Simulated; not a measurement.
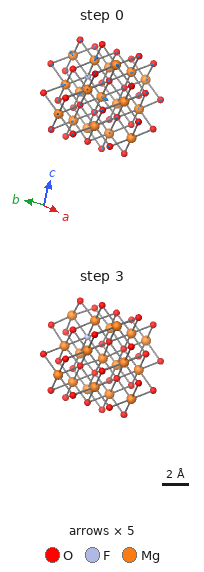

The structure of a defect cell of composition O63FMg64 (cell charge −1) before (top) and after (bottom) a relaxation, at one scale. The blue arrows give the displacements, 5 times their true length.

Style: ball-and-stick. Shown: the atoms within 5.0 Å of the atom that moves most (axes of the cell of the calculation), from a free direction.

Computed with DFT, PBEsol, PAW, plane waves. Set-up: plane-wave cutoff 420 eV; k-point mesh 1 × 1 × 1; mesh shifted by (0.25, 0.25, 0.25); no spin polarisation; atoms relaxed in a fixed cell; force threshold 0.03 eV/Å; at most 80 steps.

**What changed between the two?**

After 3 geometry steps the energy has fallen by 1.544 eV per cell of the calculation. Largest force component: 2.2 eV/Å at the start, 0.025 eV/Å at the end. The atom that moves furthest is a Mg atom (0.14 Å roughly along [2 −3 −1]). Largest moves by element: Mg 0.14 Å, O 0.05 Å, F 0.04 Å. The cell stays as it was. Near-neighbour distances that change, for instance: F–Mg 2.047 → 2.203 Å, F–Mg 2.092 → 2.206 Å, Mg–O 2.140 → 2.028 Å, Mg–O 2.189 → 2.100 Å. Bond angles that change, for instance: Mg–O–Mg 87.8° → 96.4°, Mg–O–Mg 89.2° → 96.4°, O–Mg–O 86.9° → 93.2°.

Limits of the set-up: the cell is charged, on a uniform background, and energies carry no finite-size correction.

Run time: the PBEsol relaxation behind this (128 atoms in its input) needed 11 s on one NVIDIA GB300 GPU, with 8 threads of Arm Neoverse V2. Command: `dft run in.yaml --threads 8 --pin off --max-ram 118750MiB --runs-dir r --events-out ev --progress --plain --backend cuda --devices 0,`. The host was shared with other jobs. The program was a development build.
